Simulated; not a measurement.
**1T-VSeTe monolayer in a perpendicular field**

Aim: how the 1T-VSeTe monolayer screens a field along its normal, and what the field does to its bands. A positive field points along +c.

Method: plane-wave DFT, PBE-D4, built-in PAW, in the first sound run; inputs show where later runs differ.

### 1. The starting structure

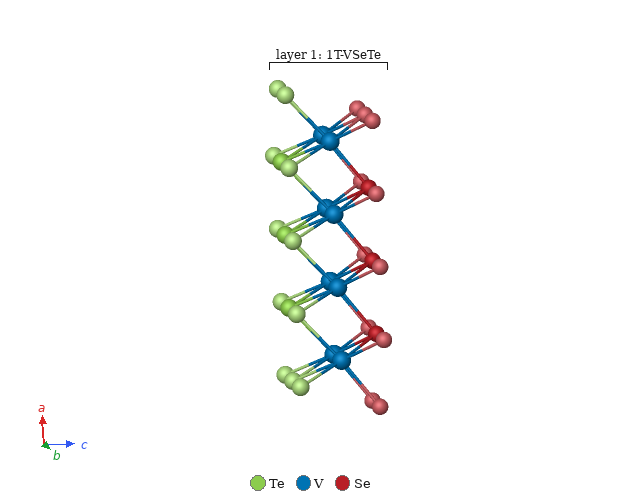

The starting structure, seen from the side, with the c axis across the page (tellurium green, vanadium blue, selenium red). 3×1×1 cells are drawn. Some periodic images of atoms are drawn too.

The cell holds 3 atoms: 1 Te, 1 V and 1 Se. Its edges and angles: a = 3.465 Å, b = 3.465 Å, c = 38.182 Å, α = 90.0°, β = 90.0°, γ = 120.0°. Vacuum lies along c.

### 2. Relaxation

The starting cell is a guess, so the in-plane lattice and the atoms are relaxed first, with the slab cut off from its images along the normal.

Contents of input.yaml:

```yaml
crystal:
  lattice:
    - [3.465, 0.0, 0.0]
    - [-1.7325, 3.0007780241, 0.0]
    - [0.0, 0.0, 38.1820456046]
  atoms:
    - { symbol: Te, position: [0.6666666667, 0.3333333333, 0.4530925393] }
    - { symbol: V, position: [0.0, 0.0, 0.5035363063], spin: 1.0 }
    - { symbol: Se, position: [0.3333333333, 0.6666666667, 0.5469074607] }
  periodic: [true, true, false]
magnetization:
  spin_polarized: true
kpoints:
  mp_grid: { grid: [12, 12, 1] }
hamiltonian:
  xc: pbe
  dispersion: d4
scf:
  occupations: { method: fermi_dirac, width: 0.05 }
  convergence: { dr2_threshold: 1.0e-09 }
relax:
  f_tol: 0.004
  max_steps: 90
  cell: {}
output:
  write_potential: true
  write_density: true
  volumetric_format: npy
```

Started as:

```
$ dft run input.yaml --threads 4 --pin off --max-ram 6144MiB --backend cpu --events-out ev --progress --plain --runs-dir out
```

Numbers of over 12 decimals in the logs are rounded to 6 here.

The program printed:

```text
Warning: relax.cell: scf.convergence.dr2_threshold = 1e-9 eV is looser than the 1.62626339157e-10 eV advised for a relaxation that steers and ends on the stress (1e-10 eV for each atom of the cell: 3, times the square of relax.cell.stress_2d_tol = 0.05 N/m over 13.6 Å (the atoms' height at the walk's start and 5 Å past either face), 3.681e-2 GPa, over a crystal's default 0.05). What an SCF threshold leaves in a stress goes as its square root, and in the free energy as the threshold itself, and one threshold admits the most on a small cell: [figures from the program's tests cut] Set scf.convergence.dr2_threshold to 1.62626339157e-10 eV or tighter. [rest of the remark cut]
Engine: dft, x86_64-unknown-linux-gnu
Pseudopotentials: kind: paw
Pseudopotential: Te, paw, valence charge 16, recommended cutoff 420 eV (normal), Te.paw
Pseudopotential: V, paw, valence charge 13, recommended cutoff 420 eV (normal), V.paw
Pseudopotential: Se, paw, valence charge 16, recommended cutoff 420 eV (normal), Se.paw
Functional definition: PBE
  parameter kappa = 0.804
  parameter beta = 0.066725
  exchange = pbe_x(kappa = kappa, mu = beta*pi^2/3)
  correlation = pbe_c(beta = beta)
Crystal: 3 atoms, lattice volume = 397.005 Å³
Basis set: ecut = 420 eV, 7729 PW (Γ), exchange–correlation on 48×48×512 points (8 copies of the dense FFT grid, shifted against one another)
Bands: 28, of which v1, the nominal top of the filled ones, is band 23 counted from 1 (22 counted from 0)
Symmetry: 6 space group operations
Space group: P3m1 (ITA 156), of the structure as read, at distance tolerance 7.3e-5 Å
Magnetic group: BNS 156.49 (UNI 1279), of the structure as read, at distance tolerance 7.3e-5 Å
k-points: 19 of 144 (time reversal used)
Non-local potential: Te, projectors of the file, l = 0: 2, l = 1: 2, l = 2: 2, l = 3: 2
Non-local potential: V, projectors of the file, l = 0: 3, l = 1: 2, l = 2: 3, l = 3: 1
Non-local potential: Se, projectors of the file, l = 0: 2, l = 1: 2, l = 2: 3, l = 3: 1
PAW form: soft (Blöchl's): semilocal exchange-correlation on the pseudo side does not see the compensation charge
PAW one-centre angular grid: Te, 590 points (default); XC on 64 Gauss nodes
PAW one-centre angular grid: V, 590 points (default); XC on 64 Gauss nodes
PAW one-centre angular grid: Se, 590 points (default); XC on 64 Gauss nodes
Initial density: superposition of atomic densities (neutral atoms: chi_scale 0, normalization atom)
Starting moments: Σ|m| = 1 μB on 1 of 3 sites
Initial wavefunctions: pseudopotential atomic-orbital guess
Functional: x = pbe(κ = 0.804, μ = 0.219515), c = pbe(β = 0.066725)
SCF iter   1: F=—  HF=-15364.088742 eV  |F-HF|=—  |Δ(HF+E_count)|=         —  Δρ=8.25e-3 (↑8.25e-3 ↓6.75e-3)  dr2=2.45e0  dr2_m=2.11e-2  M=0.777 μB ∫|m|=1.025 μB  β_m=0.30  ethr=3.10e-3  ⟨swp⟩=16.8  Hψ=7669  notcnv=0
Mixer restart at iter 1: flushing history
preconditioner: auto → LDOS  [metal: Δε(μ)=0.067 eV  Ē_g=7.196 eV  σ=0.050 eV  W_gap=0.32  n_scr=22 (ndim 8)  ℏωp=7.7 eV  f_vac=0.793  D(μ)=1.62/eV (n_scr^D=10)]
spin=Collinear: LDOS preconditioning applied to the charge; magnetization (m = ρ↑ − ρ↓) channel mixes plain (no charge-response kernel on spin).
SCF iter   2: F=—  HF=-15363.700016 eV  |F-HF|=—  |Δ(HF+E_count)|=   3.89e-1  Δρ=4.53e-3 (↑4.53e-3 ↓4.17e-3)  dr2=4.97e-1  dr2_m=9.04e-3  M=0.801 μB ∫|m|=1.051 μB  β_m=0.41  ethr=3.10e-3  ⟨swp⟩=3.6  Hψ=2025  notcnv=0  defer=1
SCF iter   3: F=—  HF=-15363.649877 eV  |F-HF|=—  |Δ(HF+E_count)|=   5.01e-2  Δρ=1.98e-3 (↑1.61e-3 ↓1.98e-3)  dr2=3.35e-2  dr2_m=2.34e-3  M=0.830 μB ∫|m|=1.084 μB  β_m=0.52  ethr=1.10e-3  ⟨swp⟩=4.1  Hψ=1879  notcnv=0  defer=1
SCF iter   4: F=—  HF=-15363.669482 eV  |F-HF|=—  |Δ(HF+E_count)|=         —  Δρ=1.85e-3 (↑1.85e-3 ↓1.78e-3)  dr2=2.41e-3  dr2_m=1.11e-2  M=0.927 μB ∫|m|=1.229 μB  β_m=0.52  ethr=7.44e-5  ⟨swp⟩=3.7  Hψ=2319  notcnv=0  defer=1
SCF iter   5: F=—  HF=-15363.673899 eV  |F-HF|=—  |Δ(HF+E_count)|=   4.42e-3  Δρ=1.44e-3 (↑1.44e-3 ↓1.37e-3)  dr2=3.88e-4  dr2_m=7.02e-3  M=0.957 μB ∫|m|=1.283 μB  β_m=0.26  ethr=5.37e-6  ⟨swp⟩=3.0  Hψ=2313  notcnv=0
SCF iter   6: F=—  HF=-15363.674623 eV  |F-HF|=—  |Δ(HF+E_count)|=   7.24e-4  Δρ=8.04e-4 (↑7.88e-4 ↓8.04e-4)  dr2=3.71e-4  dr2_m=2.23e-3  M=0.979 μB ∫|m|=1.326 μB  β_m=0.57  ethr=8.62e-7  ⟨swp⟩=3.1  Hψ=2345  notcnv=0
SCF iter   7: F=—  HF=-15363.675289 eV  |F-HF|=—  |Δ(HF+E_count)|=         —  Δρ=1.34e-4 (↑1.34e-4 ↓1.05e-4)  dr2=2.90e-5  dr2_m=3.81e-5  M=1.018 μB ∫|m|=1.405 μB  β_m=0.57  ethr=8.25e-7  ⟨swp⟩=3.1  Hψ=2517  notcnv=0
SCF iter   8: F=—  HF=-15363.675338 eV  |F-HF|=—  |Δ(HF+E_count)|=   4.85e-5  Δρ=4.65e-5 (↑3.39e-5 ↓4.65e-5)  dr2=5.35e-6  dr2_m=1.99e-6  M=1.020 μB ∫|m|=1.411 μB  β_m=0.79  ethr=6.44e-8  ⟨swp⟩=3.1  Hψ=1983  notcnv=0
SCF iter   9: F=—  HF=-15363.675372 eV  |F-HF|=—  |Δ(HF+E_count)|=   3.44e-5  Δρ=3.08e-5 (↑3.08e-5 ↓1.25e-5)  dr2=1.59e-6  dr2_m=1.61e-6  M=1.020 μB ∫|m|=1.411 μB  β_m=0.76  ethr=1.19e-8  ⟨swp⟩=3.0  Hψ=2291  notcnv=0
SCF iter  10: F=—  HF=-15363.675372 eV  |F-HF|=—  |Δ(HF+E_count)|=   3.01e-7  Δρ=5.11e-6 (↑5.11e-6 ↓1.87e-6)  dr2=5.64e-8  dr2_m=3.84e-8  M=1.020 μB ∫|m|=1.412 μB  β_m=0.88  ethr=3.53e-9  ⟨swp⟩=3.1  Hψ=2283  notcnv=0
SCF iter  11: F=—  HF=-15363.675373 eV  |F-HF|=—  |Δ(HF+E_count)|=   3.34e-7  Δρ=1.36e-6 (↑1.36e-6 ↓9.02e-7)  dr2=7.10e-9  dr2_m=3.26e-9  M=1.020 μB ∫|m|=1.412 μB  β_m=0.86  ethr=1.25e-10  ⟨swp⟩=3.9  Hψ=2571  notcnv=0
SCF iter  12: F=—  HF=-15363.675373 eV  |F-HF|=—  |Δ(HF+E_count)|=   8.96e-9  Δρ=5.46e-7 (↑5.46e-7 ↓3.91e-7)  dr2=2.82e-9  dr2_m=5.18e-10  M=1.020 μB ∫|m|=1.412 μB  β_m=0.75  ethr=1.58e-11  ⟨swp⟩=3.3  Hψ=2373  notcnv=0
SCF iter  13: F=—  HF=-15363.675373 eV  |F-HF|=—  |Δ(HF+E_count)|=   3.14e-9  Δρ=1.64e-7 (↑1.64e-7 ↓1.30e-7)  dr2=1.64e-10  dr2_m=5.52e-11  M=1.020 μB ∫|m|=1.412 μB  β_m=0.79  ethr=6.27e-12  ⟨swp⟩=3.0  Hψ=2312  notcnv=0
SCF iter  14: F=-15363.675373 eV  HF=-15363.675373 eV  |F-HF|=9.62e-10  |Δ(HF+E_count)|=   4.43e-9  Δρ=8.74e-8 (↑8.74e-8 ↓3.91e-8)  dr2=5.45e-11  dr2_m=8.87e-12  M=1.020 μB ∫|m|=1.412 μB  ethr=1.00e-12  ⟨swp⟩=7.5  Hψ=6950  notcnv=0
SCF 1 converged in 14 iterations: F = -15363.675373 eV  dr2 = 5.45e-11
  greatest PAW one-centre occupation: 1.000 electrons in one spin orbital (limit 2), on the Se atom at site 2 (counted from 0), in its partial waves of l = 2
[...]
SCF iter   9: F=—  HF=-15363.906797 eV  |F-HF|=—  |Δ(HF+E_count)|=   1.61e-8  Δρ=2.25e-7 (↑1.34e-7 ↓2.25e-7)  dr2=1.97e-10  dr2_m=8.12e-11  M=0.873 μB ∫|m|=1.136 μB  β_m=0.78  ethr=2.94e-12  ⟨swp⟩=3.8  Hψ=2444  notcnv=0
SCF iter  10: F=-15363.906797 eV  HF=-15363.906797 eV  |F-HF|=2.55e-10  |Δ(HF+E_count)|=   1.29e-9  Δρ=7.99e-8 (↑7.99e-8 ↓5.47e-8)  dr2=2.89e-11  dr2_m=1.15e-11  M=0.873 μB ∫|m|=1.136 μB  ethr=1.00e-12  ⟨swp⟩=6.9  Hψ=7230  notcnv=0
SCF 3 converged in 10 iterations: F = -15363.906797 eV  dr2 = 2.89e-11
relax step   3: F+E_penalty+E_count = -15363.90679735 eV  Δ(F+E_penalty+E_count) = -1.261e-2 eV  max|allowed force component| = 6.749e-2 eV/Å  Δτ_max = 0.0444 Å  P = -0.293 N/m  Ω = 392.887 Å³  energy of the carried Pulay correction = +1.273e-4 eV  fix = [c, alpha, beta]  reactions: c -0.000 N/m  (10 SCF iters, accepted)
[...]
relax step   4: F+E_penalty+E_count = -15363.90738564 eV  Δ(F+E_penalty+E_count) = -5.883e-4 eV  max|allowed force component| = 1.390e-2 eV/Å  Δτ_max = 0.0044 Å  P = -0.071 N/m  Ω = 391.990 Å³  energy of the carried Pulay correction = +1.551e-4 eV  fix = [c, alpha, beta]  reactions: c -0.000 N/m  (10 SCF iters, accepted)
[...]
relax step   5: F+E_penalty+E_count = -15363.90744164 eV  Δ(F+E_penalty+E_count) = -5.601e-5 eV  max|allowed force component| = 7.834e-3 eV/Å  Δτ_max = 0.0005 Å  P = -0.013 N/m  Ω = 391.499 Å³  energy of the carried Pulay correction = +1.705e-4 eV  fix = [c, alpha, beta]  reactions: c -0.000 N/m  (8 SCF iters, accepted)
[...]
relax step   6: F+E_penalty+E_count = -15363.90745240 eV  Δ(F+E_penalty+E_count) = -1.076e-5 eV  max|allowed force component| = 3.347e-3 eV/Å  Δτ_max = 0.0007 Å  P = -0.005 N/m  Ω = 391.328 Å³  energy of the carried Pulay correction = +1.758e-4 eV  fix = [c, alpha, beta]  reactions: c -0.000 N/m  (6 SCF iters, accepted)
Initial wavefunctions: pseudopotential atomic-orbital guess (no wavefunctions were taken with the density)
iter 1 solved again at ethr=2.08e-7 eV; its pass at ethr=3.10e-3 eV (dr2=9.35e-5 eV) is discarded
SCF iter   1: F=—  HF=-15363.907252 eV  |F-HF|=—  |Δ(HF+E_count)|=         —  Δρ=3.78e-6 (↑3.78e-6 ↓3.77e-6)  dr2=7.61e-8  dr2_m=2.73e-9  M=0.861 μB ∫|m|=1.111 μB  β_m=0.65  ethr=2.08e-7  ⟨swp⟩=6.2  Hψ=11705  notcnv=0
preconditioner: auto → LDOS  [metal: Δε(μ)=0.095 eV  Ē_g=7.192 eV  σ=0.050 eV  W_gap=0.41  n_scr=18 (ndim 8)  ℏωp=7.7 eV  f_vac=0.806  D(μ)=1.19/eV (n_scr^D=8)]
spin=Collinear: LDOS preconditioning applied to the charge; magnetization (m = ρ↑ − ρ↓) channel mixes plain (no charge-response kernel on spin).
SCF iter   2: F=—  HF=-15363.907259 eV  |F-HF|=—  |Δ(HF+E_count)|=   6.77e-6  Δρ=2.39e-6 (↑2.39e-6 ↓1.65e-6)  dr2=3.80e-8  dr2_m=1.34e-9  M=0.861 μB ∫|m|=1.111 μB  β_m=0.51  ethr=1.69e-10  ⟨swp⟩=4.8  Hψ=3052  notcnv=0
SCF iter   3: F=—  HF=-15363.907259 eV  |F-HF|=—  |Δ(HF+E_count)|=   6.06e-9  Δρ=7.68e-7 (↑7.68e-7 ↓7.39e-7)  dr2=4.02e-9  dr2_m=5.07e-11  M=0.861 μB ∫|m|=1.111 μB  β_m=0.59  ethr=8.44e-11  ⟨swp⟩=3.1  Hψ=1756  notcnv=0
SCF iter   4: F=—  HF=-15363.907259 eV  |F-HF|=—  |Δ(HF+E_count)|=   1.64e-8  Δρ=1.64e-7 (↑1.64e-7 ↓1.62e-7)  dr2=1.60e-10  dr2_m=6.38e-12  M=0.861 μB ∫|m|=1.111 μB  β_m=0.59  ethr=8.93e-12  ⟨swp⟩=3.4  Hψ=2304  notcnv=0
SCF iter   5: F=-15363.907259 eV  HF=-15363.907259 eV  |F-HF|=4.02e-9  |Δ(HF+E_count)|=   7.08e-9  Δρ=2.03e-7 (↑2.03e-7 ↓1.45e-7)  dr2=6.92e-10  dr2_m=6.17e-12  M=0.861 μB ∫|m|=1.111 μB  ethr=1.00e-12  ⟨swp⟩=11.7  Hψ=8046  notcnv=0
SCF 7 converged in 5 iterations: F = -15363.907259 eV  dr2 = 6.92e-10
relax step   7: F+E_penalty+E_count = -15363.90725905 eV  Δ(F+E_penalty+E_count) = +1.934e-4 eV  max|allowed force component| = 3.310e-3 eV/Å  Δτ_max = 0.0000 Å  P = -0.003 N/m  Ω = 391.328 Å³  fix = [c, alpha, beta]  reactions: c -0.000 N/m  stress off target by 2.75e-3 N/m on what of the cell is left free  SCF on the basis re-selected at this cell (its energy is not comparable with the rows above)  (5 SCF iters)
basis re-selected at this cell: Δ(F+E_penalty+E_count) = +1.934e-4 eV, ΔP = +0.002 N/m vs the last step (what re-selecting the basis moved, of the pressure what is left beyond the Pulay correction that the steps carried, after the strain that the cell walked since its last selection, with what the two solves' SCF thresholds leave and, on support functions, any second-order correction that the steps lacked; it is no m [...]
WARN: The output density's exchange-correlation potential varies sharply where the density is thin. Do not read a vacuum level from v_tot or v_xc, or from such a field of the output density. On a cell that repeats whose density bears no net charge and no dipole along the vacuum's axis use v_es (v_loc + v_h of the components); under efield.dipole_correction with no amplitude use v_es + v_field, which holds any externa [...]
SCF converged after 5 iterations
Magnetization: 0.8614 μB (22.9307 up, 22.0693 down)
Absolute magnetization: 1.1112 μB (∫|ρ↑−ρ↓|, with the PAW one-centre terms)
Spin contamination: 0.0377 ħ² per cell (⟨S²⟩ above its minimum at these occupations)
Per-site moments (μB) at R_I (Å): [(-0.052914, 1.115064), (0.802157, 1.019082), (-0.020142, 1.019082)]
Free energy (F): -15363.907259 eV
Harris-Foulkes:  -15363.907259 eV  (|F-HF|=4.02e-9)
Internal energy: -15363.896823 eV  (E = F + TS)
E sigma→0 (E₀):  -15363.902041 eV
Entropy (-TS):   -0.010436 eV (-3.479 meV/atom)
Fermi energy:    -4.664844 eV
--- Per-component energies (eV) ---
  E_band       = -1501.375617
  E_kinetic    = 635.559530
  E_local      = -144791.336294  (includes V_loc(G=0)·N_el)
  E_nonlocal   = -950.573164
  E_hartree    = 72166.224102
  E_xc         = -359.147618
  E_vxc        = -367.924435  (∫ρ·V_xc dr)
  E_paw        = -7686.968400  (= ΣΔE_a)
  E_vpaw       = -359.546568  (= ΣTr[D̂ρ^β])
  E_aug_tail   = -0.000486  (compensation charges beyond the density's cutoff)
  E_ewald      = 65623.312898
  E_disp       = -0.967391  (pairwise vdW)
  E_smearing   = -0.010436  (= −TS)
  E_closure    = -0.000000  (closes the sum)
  Σ components = -15363.907259   (vs F -15363.907259, Δ=0.00e0)
--- Forces (eV/Å), atoms counted from 1 ---
  atom   1  Te     0.00000000    -0.00000000    -0.00191844
  atom   2  V      0.00000000     0.00000000     0.00330924
  atom   3  Se     0.00000000     0.00000000    -0.00139170
  max |Σ_I F_I| component: 8.99e-7 eV/Å
--- 2D stress c σ (N/m, compression-positive) ---
       -0.002748       0.000000      -0.000000
        0.000000      -0.002748      -0.000000
       -0.000000      -0.000000      -0.000000
  P = ½ c Tr σ = -0.0027 N/m
--- Band table (eV; the first three rows and the last of 38) ---
  k-point 0 ↑: bands = [... 19 lower, -7.0017, -5.2133, -5.2133, -4.9261, -3.3221, -3.3221, -1.2670, -1.2670, ... 1 higher]
  k-point 1 ↑: bands = [... 19 lower, -6.6489, -5.4077, -5.3113, -4.9899, -3.6169, -3.3228, -1.8643, -1.4149, ... 1 higher]
  k-point 2 ↑: bands = [... 19 lower, -6.5317, -6.1694, -5.5084, -5.1103, -3.9779, -3.4136, -2.6889, -1.6840, ... 1 higher]
  k-point 18 ↓: bands = [... 19 lower, -8.0889, -7.2246, -7.1201, -3.7159, -3.5470, -3.5347, -2.4995, -1.9770, ... 1 higher]
  the weakly bound empty levels are not read free of the cell's end (no_gap_told)
--- Relaxed structure (6 steps of the walk, 6 accepted, 1 SCFs on fresh bases) ---
  F+E_penalty+E_count = -15363.90725905 eV   max|allowed force component| = 3.310e-3 eV/Å   (the final SCF, on the basis selected at the relaxed cell)
  cell:  # Å, volume = 391.3281 Å³
    - [3.440136, 0, 0]
    - [-1.720068, 2.979245, 0]
    - [0, 0, 38.1820456046]
  atoms:
    - { symbol: Te, position: [0.666667, 0.333333, 0.456336] }
    - { symbol: V, position: [8.665077927707495e-19, 3.8821150030833566e-19, 0.504361] }
    - { symbol: Se, position: [0.333333, 0.666667, 0.542839] }
```

The job ended after 67 s (4 threads of Intel Xeon Platinum 8488C (Sapphire Rapids), shared host; peak memory 0.97 GiB; 4.1 min of CPU time).

Step by step:

| step | energy less that of the first step (eV) | largest force component (eV/Å) | volume (Å³) |
| --- | --- | --- | --- |
| 1 | 0.0000 | 1.6929 | 397.01 |
| 2 | -0.2188 | 0.3812 | 394.68 |
| 3 | -0.2314 | 0.0675 | 392.89 |
| 4 | -0.2320 | 0.0139 | 391.99 |
| 5 | -0.2321 | 0.0078 | 391.50 |
| 6 | -0.2321 | 0.0033 | 391.33 |
| 7* | -0.2319 | 0.0033 | 391.33 |

Relaxation steps marked * repeat the geometry before them on a plane-wave basis chosen anew for their cell, so energy and pressure can jump there.

The run keeps the 6 symmetry operations that it works with, so distortions that break them were not tested.

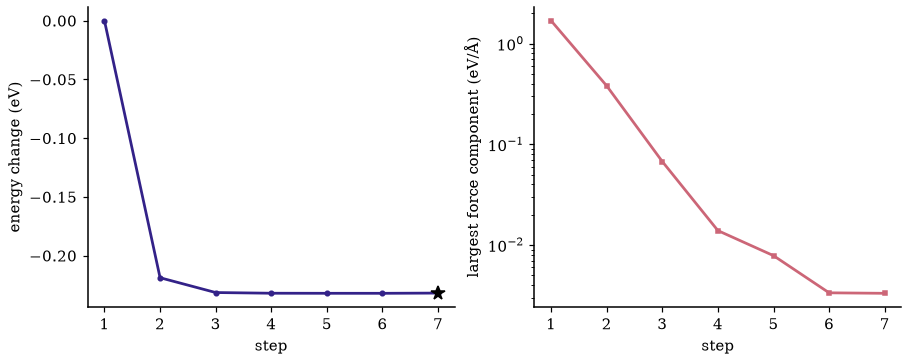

Energy and largest force along the relaxation. Stars mark steps on a basis chosen anew.

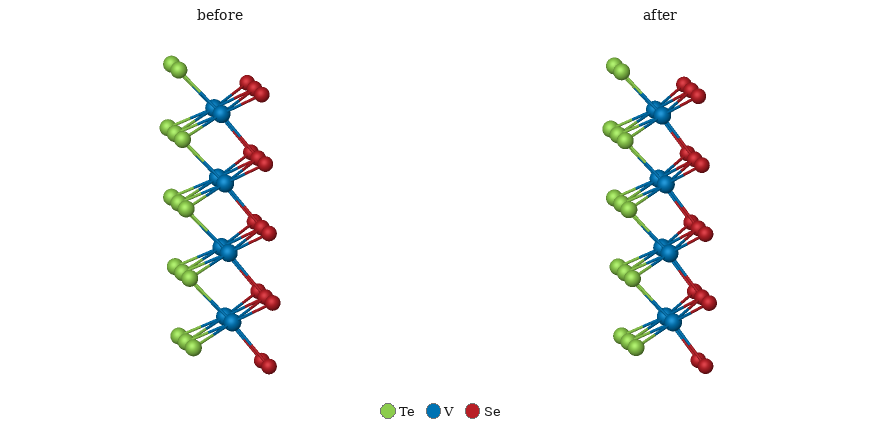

The structure before and after the relaxation, drawn at the same scale.

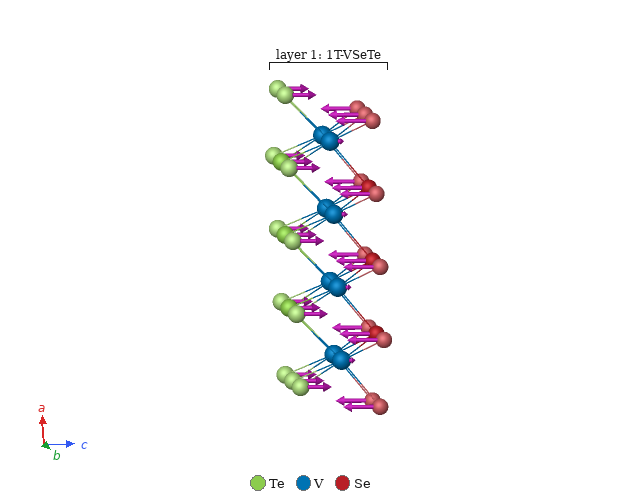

Displacements in the relaxation, exaggerated, measured against the changing cell; the longest in the cell stands for 0.16 Å. 3×1×1 cells are drawn. Some periodic images of atoms are drawn too.

| cell as run | before | after | change |
| --- | --- | --- | --- |
| a (Å) | 3.465 | 3.440 | -0.7 % |
| b (Å) | 3.465 | 3.440 | -0.7 % |

The atoms that moved most (Å, along periodic axes as changes of fractional coordinates times the final cell, across vacuum about the mean position):

| atom | dx | dy | dz | length |
| --- | --- | --- | --- | --- |
| Se3 | 0.000 | 0.000 | -0.155 | 0.155 |
| Te1 | 0.000 | 0.000 | 0.124 | 0.124 |
| V2 | 0.000 | 0.000 | 0.031 | 0.031 |

Final coordinates:

```cif
data_structure
_symmetry_space_group_name_H-M 'P 1'
_symmetry_Int_Tables_number 1
_cell_length_a 3.4401
_cell_length_b 3.4401
_cell_length_c 38.1820
_cell_angle_alpha 90.000
_cell_angle_beta 90.000
_cell_angle_gamma 120.000
_cell_volume 391.33
loop_
_atom_site_label
_atom_site_type_symbol
_atom_site_fract_x
_atom_site_fract_y
_atom_site_fract_z
_atom_site_occupancy
Te1 Te 0.66667 0.33333 0.45634 1
V2 V 0.00000 0.00000 0.50436 1
Se3 Se 0.33333 0.66667 0.54284 1
```

This step gave:

- energy at zero smearing: -15363.9020 eV
- total moment: 0.8614 μB
- site moments: -0.05291, 0.8022, -0.02014 μB

Site moment by atom:

| atom | site moment (μB) |
| --- | --- |
| Te1 | -0.053 |
| V2 | 0.802 |
| Se3 | -0.020 |

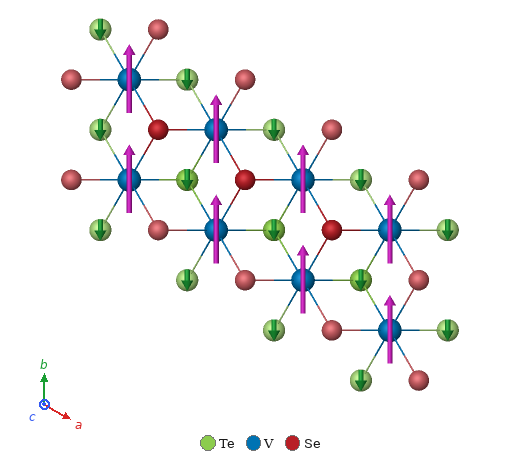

Site moment as arrows, the longest 0.802 μB. Up and down stand for the sign. Arrows give size and sign along the axis of quantisation, drawn up and down the page. Each arrow also spans its atom, so small moments look longer than they are. The two directions have two colours. 3×1×1 cells are drawn. Some periodic images of atoms are drawn too.

The lattice constant a goes from 3.465 to 3.440 Å.

(Continued in part 2 of 4.)

[Logs are printed without paths, hosts, clocks, repeated set-up lines and the standing remarks that a program may print on its own settings, such as how far it seeks lower states.]

[Hosts, paths, dates, database ids (printed as entryN), source tags and the programs' standing remarks are cut or masked in the printed files.]

[Maps of the electrostatic potential energy from the program leave out the sawtooth potential of an applied field or a dipole correction, so their vacuum need not be flat; planar profiles and work functions include it.]
